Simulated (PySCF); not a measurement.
**Ce: excitation energy in cc-pVDZ-X2C**

Wanted: the excitation energy of cerium, up a ladder of methods.

Program: PySCF 2.14.0. Level of theory: unrestricted determinants in a Gaussian basis, no spin-orbit coupling in the energies. These are calculated values, not measurements, unless marked.

## Step 1: The atom as given

| Quantity | Value |
| --- | --- |
| Element | cerium (Z = 58) |
| Basis | cc-pVDZ-X2C |
| Hamiltonian | scalar relativity by spin-free X2C-1e |
| State 1 | Ce: [Xe] 4f1 5d3, one real determinant (an excited configuration) |
| Needed too, but not shown | Ce [Xe] 4f1 5d1 6s2 (high-spin determinant) |
| Methods | UHF, LDA, PBE, PBE0, r2SCAN, MP2 |
| Core shells frozen in the correlated runs | valence: [Kr] 4d10; valence and next inner shell: [Ar] 3d10 (for Ce) |

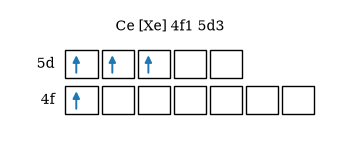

Outer shells as boxes.

One driver process ran all states and methods and kept the integrals in memory. Each run is shown as the PySCF script that is equivalent to it; the logs are those of the runs themselves. The driver starts from symmetry-adapted Hartree-Fock orbitals, holds the occupation by maximum overlap and uses a logarithmic radial grid for functionals, so a plain start would take other cycles.

The integrals over 84 functions and the set-up took 7 s of CPU time.

## Step 2: Ce [Xe] 4f1 5d3, method by method

Level: UHF.

input.py reads:

```python
from pyscf import gto, scf, dft, mp, cc
import basis_set_exchange as bse
mol = gto.M(atom="Ce 0 0 0", charge=0, spin=4, symmetry="D2h",
            basis=gto.basis.parse(bse.get_basis("cc-pVDZ-X2C", elements=["Ce"], fmt="nwchem")),
            nucmod="G")
mf = scf.UHF(mol).sfx2c1e()
mf.irrep_nelec = {'Ag': (9, 9), 'B1g': (3, 2), 'B2g': (3, 2), 'B3g': (3, 2), 'Au': (1, 0), 'B1u': (4, 4), 'B2u': (4, 4), 'B3u': (4, 4)}
mf.kernel()
```

The log of the run:

```text
damping factor = 0
level_shift factor = 0
DIIS = <class 'pyscf.scf.diis.CDIIS'>
diis_start_cycle = 1
diis_space = 10
diis_damp = 0
SCF conv_tol = 1e-09
SCF conv_tol_grad = None
number electrons alpha = 31  beta = 27
cycle= 1 E= -8856.26414358151  delta_E= -0.00631  |g|= 0.03  |ddm|= 0.0674
cycle= 2 E= -8856.26480666358  delta_E= -0.000663  |g|= 0.0118  |ddm|= 0.0268
cycle= 3 E= -8856.26495861876  delta_E= -0.000152  |g|= 0.003  |ddm|= 0.0188
cycle= 4 E= -8856.26496761041  delta_E= -8.99e-06  |g|= 0.000912  |ddm|= 0.00647
cycle= 5 E= -8856.26496799383  delta_E= -3.83e-07  |g|= 0.000115  |ddm|= 0.00152
cycle= 6 E= -8856.26496800522  delta_E= -1.14e-08  |g|= 2.57e-05  |ddm|= 0.000268
cycle= 7 E= -8856.26496800588  delta_E= -6.68e-10  |g|= 1.46e-06  |ddm|= 5.59e-05
converged SCF energy = -8856.26496800588  <S^2> = 6.0137354  2S+1 = 5.0054911
```

It used 1.2 s of CPU time after the integrals (shared host).

Orbital energies by shell (radii are means over both spins):

```csv
shell,electrons,mean orbital energy (eV),spread (eV),rms radius (bohr)
1s β,1,-40637.6,0,0.0280
1s α,1,-40637.6,0,0.0280
2s α,1,-6613.8,0,0.114
2s β,1,-6613.6,0,0.114
2p α,3,-5922.4,0,0.102
2p β,3,-5922.3,0,0.102
3s α,1,-1468.4,0,0.296
3s β,1,-1468.0,0,0.296
3p α,3,-1242.7,0,0.297
3p β,3,-1242.3,0,0.297
3d α,5,-919.20,0.569,0.274
3d β,5,-918.58,0.305,0.274
4s α,1,-314.79,0,0.676
4s β,1,-313.36,0,0.676
4p α,3,-238.20,0,0.718
4p β,3,-236.59,0,0.718
4d α,5,-124.12,2.303,0.801
4d β,5,-121.92,1.011,0.801
5s α,1,-47.837,0,1.65
5s β,1,-45.950,0,1.65
5p α,3,-27.184,0,1.92
5p β,3,-24.303,0,1.92
4f α,1,-10.556,0,1.27
5d α,3,-4.051,0,3.43
```

⟨S²⟩ = 6.014, ⟨L²⟩ = 24.12.

Spin-orbit constants on these orbitals (cm⁻¹; bare nucleus, screened nucleus, mean field): 4f 1394, 720.8, n/a; 5d 597.4, 494.4, n/a. To first order in LS coupling the lowest level has J = 4 and lies 0.264 eV below the centre of the term.

⟨L²⟩ = 24.12 against 42 for a pure I term, so this real determinant mixes terms. Spin-orbit coupling, absent here, splits the open shell strongly.

Level: LDA.

input.py, as changed from the run before:

```diff
@@ -5,3 +5,3 @@
             nucmod="G")
-mf = scf.UHF(mol).sfx2c1e()
+mf = dft.UKS(mol, xc="LDA,VWN").sfx2c1e()
 mf.irrep_nelec = {'Ag': (9, 9), 'B1g': (3, 2), 'B2g': (3, 2), 'B3g': (3, 2), 'Au': (1, 0), 'B1u': (4, 4), 'B2u': (4, 4), 'B3u': (4, 4)}
```

The log of the run:

```text
damping factor = 0
level_shift factor = 0
DIIS = <class 'pyscf.scf.diis.CDIIS'>
diis_start_cycle = 1
diis_space = 10
diis_damp = 0
SCF conv_tol = 1e-09
SCF conv_tol_grad = None
number electrons alpha = 31  beta = 27
XC functionals = LDA,VWN
    P. A. M. Dirac.,  Math. Proc. Cambridge Philos. Soc. 26, 376 (1930)
    F. Bloch.,  Z. Phys. 57, 545 (1929)
    S. H. Vosko, L. Wilk, and M. Nusair.,  Can. J. Phys. 58, 1200 (1980)
cycle= 1 E= -8852.22748987268  delta_E= -0.0117  |g|= 0.0263  |ddm|= 0.595
cycle= 2 E= -8852.22740533026  delta_E= 8.45e-05  |g|= 0.0295  |ddm|= 0.118
cycle= 3 E= -8852.22776967235  delta_E= -0.000364  |g|= 0.00346  |ddm|= 0.0578
cycle= 4 E= -8852.22777204371  delta_E= -2.37e-06  |g|= 0.000356  |ddm|= 0.00371
cycle= 5 E= -8852.22777214698  delta_E= -1.03e-07  |g|= 3.22e-05  |ddm|= 0.001
cycle= 6 E= -8852.22777214787  delta_E= -8.86e-10  |g|= 8.23e-07  |ddm|= 9.04e-05
converged SCF energy = -8852.22777214787  <S^2> = 6.000878  2S+1 = 5.0003512
```

It used 2.1 s of CPU time after the integrals (shared host).

Level: PBE.

input.py, as changed from the run before:

```diff
@@ -5,3 +5,3 @@
             nucmod="G")
-mf = dft.UKS(mol, xc="LDA,VWN").sfx2c1e()
+mf = dft.UKS(mol, xc="PBE").sfx2c1e()
 mf.irrep_nelec = {'Ag': (9, 9), 'B1g': (3, 2), 'B2g': (3, 2), 'B3g': (3, 2), 'Au': (1, 0), 'B1u': (4, 4), 'B2u': (4, 4), 'B3u': (4, 4)}
```

The log of the run:

```text
damping factor = 0
level_shift factor = 0
DIIS = <class 'pyscf.scf.diis.CDIIS'>
diis_start_cycle = 1
diis_space = 10
diis_damp = 0
SCF conv_tol = 1e-09
SCF conv_tol_grad = None
number electrons alpha = 31  beta = 27
XC functionals = PBE
    J. P. Perdew, K. Burke, and M. Ernzerhof.,  Phys. Rev. Lett. 77, 3865 (1996)
    J. P. Perdew, K. Burke, and M. Ernzerhof.,  Phys. Rev. Lett. 78, 1396 (1997)
    J. P. Perdew, K. Burke, and M. Ernzerhof.,  Phys. Rev. Lett. 77, 3865 (1996)
    J. P. Perdew, K. Burke, and M. Ernzerhof.,  Phys. Rev. Lett. 78, 1396 (1997)
cycle= 1 E= -8859.21317386166  delta_E= -0.00838  |g|= 0.0261  |ddm|= 0.43
cycle= 2 E= -8859.21303788039  delta_E= 0.000136  |g|= 0.0343  |ddm|= 0.112
cycle= 3 E= -8859.21351172601  delta_E= -0.000474  |g|= 0.00129  |ddm|= 0.0589
cycle= 4 E= -8859.21351254584  delta_E= -8.2e-07  |g|= 0.000415  |ddm|= 0.0035
cycle= 5 E= -8859.21351266904  delta_E= -1.23e-07  |g|= 5.55e-05  |ddm|= 0.00109
cycle= 6 E= -8859.21351267158  delta_E= -2.54e-09  |g|= 9.44e-07  |ddm|= 0.000142
cycle= 7 E= -8859.21351267158  delta_E= -1.82e-12  |g|= 1.97e-08  |ddm|= 2.42e-06
converged SCF energy = -8859.21351267158  <S^2> = 6.0025036  2S+1 = 5.0010013
```

CPU time 4.2 s on a shared host, the integrals not counted.

Level: PBE0.

input.py, as changed from the run before:

```diff
@@ -5,3 +5,3 @@
             nucmod="G")
-mf = dft.UKS(mol, xc="PBE").sfx2c1e()
+mf = dft.UKS(mol, xc="PBE0").sfx2c1e()
 mf.irrep_nelec = {'Ag': (9, 9), 'B1g': (3, 2), 'B2g': (3, 2), 'B3g': (3, 2), 'Au': (1, 0), 'B1u': (4, 4), 'B2u': (4, 4), 'B3u': (4, 4)}
```

The log of the run:

```text
damping factor = 0
level_shift factor = 0
DIIS = <class 'pyscf.scf.diis.CDIIS'>
diis_start_cycle = 1
diis_space = 10
diis_damp = 0
SCF conv_tol = 1e-09
SCF conv_tol_grad = None
number electrons alpha = 31  beta = 27
XC functionals = PBE0
    C. Adamo and V. Barone.,  J. Chem. Phys. 110, 6158 (1999)
    M. Ernzerhof and G. E. Scuseria.,  J. Chem. Phys. 110, 5029 (1999)
cycle= 1 E= -8859.25826398578  delta_E= -0.0057  |g|= 0.0287  |ddm|= 0.297
cycle= 2 E= -8859.25841420339  delta_E= -0.00015  |g|= 0.03  |ddm|= 0.0983
cycle= 3 E= -8859.25871368744  delta_E= -0.000299  |g|= 0.00191  |ddm|= 0.0504
cycle= 4 E= -8859.2587166802  delta_E= -2.99e-06  |g|= 0.000577  |ddm|= 0.00475
cycle= 5 E= -8859.25871690964  delta_E= -2.29e-07  |g|= 2.9e-05  |ddm|= 0.00107
cycle= 6 E= -8859.25871691054  delta_E= -8.95e-10  |g|= 5.27e-06  |ddm|= 7.9e-05
converged SCF energy = -8859.25871691054  <S^2> = 6.0042806  2S+1 = 5.001712
```

It used 4.1 s of CPU time after the integrals (shared host).

Level: r2SCAN.

input.py, as changed from the run before:

```diff
@@ -5,3 +5,3 @@
             nucmod="G")
-mf = dft.UKS(mol, xc="PBE0").sfx2c1e()
+mf = dft.UKS(mol, xc="R2SCAN").sfx2c1e()
 mf.irrep_nelec = {'Ag': (9, 9), 'B1g': (3, 2), 'B2g': (3, 2), 'B3g': (3, 2), 'Au': (1, 0), 'B1u': (4, 4), 'B2u': (4, 4), 'B3u': (4, 4)}
```

The log of the run:

```text
damping factor = 0
level_shift factor = 0
DIIS = <class 'pyscf.scf.diis.CDIIS'>
diis_start_cycle = 1
diis_space = 10
diis_damp = 0
SCF conv_tol = 1e-09
SCF conv_tol_grad = None
number electrons alpha = 31  beta = 27
XC functionals = R2SCAN
    J. W. Furness, A. D. Kaplan, J. Ning, J. P. Perdew, and J. Sun.,  J. Phys. Chem. Lett. 11, 8208-8215 (2020)
    J. W. Furness, A. D. Kaplan, J. Ning, J. P. Perdew, and J. Sun.,  J. Phys. Chem. Lett. 11, 9248-9248 (2020)
    J. W. Furness, A. D. Kaplan, J. Ning, J. P. Perdew, and J. Sun.,  J. Phys. Chem. Lett. 11, 8208-8215 (2020)
    J. W. Furness, A. D. Kaplan, J. Ning, J. P. Perdew, and J. Sun.,  J. Phys. Chem. Lett. 11, 9248-9248 (2020)
cycle= 1 E= -8859.60942229327  delta_E= -0.0069  |g|= 0.0205  |ddm|= 0.238
cycle= 2 E= -8859.60955534388  delta_E= -0.000133  |g|= 0.0136  |ddm|= 0.0543
cycle= 3 E= -8859.60963533507  delta_E= -8e-05  |g|= 0.00719  |ddm|= 0.0359
cycle= 4 E= -8859.60965096454  delta_E= -1.56e-05  |g|= 0.000821  |ddm|= 0.0104
cycle= 5 E= -8859.60965141503  delta_E= -4.5e-07  |g|= 3.24e-05  |ddm|= 0.00161
cycle= 6 E= -8859.60965141589  delta_E= -8.64e-10  |g|= 2.15e-06  |ddm|= 9.26e-05
converged SCF energy = -8859.60965141589  <S^2> = 6.0079552  2S+1 = 5.0031811
```

It used 7.7 s of CPU time after the integrals (shared host).

Level: MP2 (valence).

input.py, as changed from the run before:

```diff
@@ -5,4 +5,5 @@
             nucmod="G")
-mf = dft.UKS(mol, xc="R2SCAN").sfx2c1e()
+mf = scf.UHF(mol).sfx2c1e()
 mf.irrep_nelec = {'Ag': (9, 9), 'B1g': (3, 2), 'B2g': (3, 2), 'B3g': (3, 2), 'Au': (1, 0), 'B1u': (4, 4), 'B2u': (4, 4), 'B3u': (4, 4)}
 mf.kernel()
+mp.UMP2(mf, frozen=23).kernel()
```

No log was kept for this step.

CPU time 0.36 s on a shared host, the integrals not counted.

With 12 electrons correlated, the MP2 correlation energy is -0.24488 hartree (-0.07788 same spin, -0.16700 opposite spin); the SCS form gives -0.22636. Largest pairs of shells: 5p-5p -0.0950, 5p-5d -0.0640, 5s-5p -0.0325, 4f-5p -0.0193, 5d-5d -0.0114.

Level: MP2 (valence and next inner shell).

input.py, as changed from the run before:

```diff
@@ -8,2 +8,2 @@
 mf.kernel()
-mp.UMP2(mf, frozen=23).kernel()
+mp.UMP2(mf, frozen=14).kernel()
```

No log was kept for this step.

CPU time 0.81 s on a shared host, the integrals not counted.

With 30 electrons correlated, the MP2 correlation energy is -0.71347 hartree (-0.26520 same spin, -0.44826 opposite spin); the SCS form gives -0.62632. Largest pairs of shells: 4d-4d -0.2382, 4d-5p -0.1057, 5p-5p -0.0950, 5p-5d -0.0640, 5s-5p -0.0325.

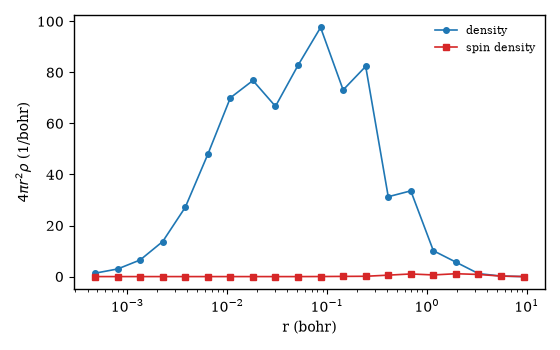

Radial density 4πr²ρ of Ce at UHF, without picture-change correction, at 20 stored radii joined by straight lines.

## Step 3: Differences of total energies

Excitation energy: Ce [Xe] 4f1 5d1 6s2 (high-spin determinant) → Ce [Xe] 4f1 5d3 (high-spin determinant).

```csv
method,value (eV)
UHF,1.180
LDA,1.243
PBE,0.988
PBE0,0.970
MP2 (valence),1.724
SCS-MP2 (valence),1.955
MP2 (valence and next inner shell),1.813
SCS-MP2 (valence and next inner shell),2.018
```

The determinant of Ce mixes LS terms, which raises its energy at the Hartree-Fock and MP2 levels.

The differences also use runs on Ce [Xe] 4f1 5d1 6s2 (high-spin determinant), which are not shown here.

## Step 4: Summary of results

| quantity | value |
| --- | --- |
| excitation energy, Ce → [Xe] 4f1 5d3 | UHF 1.180, MP2 (valence and next inner shell) 1.813 eV |

The methods span 1.048 eV, from PBE0 (0.970) to SCS-MP2 (valence and next inner shell) (2.018). No reference value is at hand in this session. All values hold for this basis alone; no basis-set limit was taken.
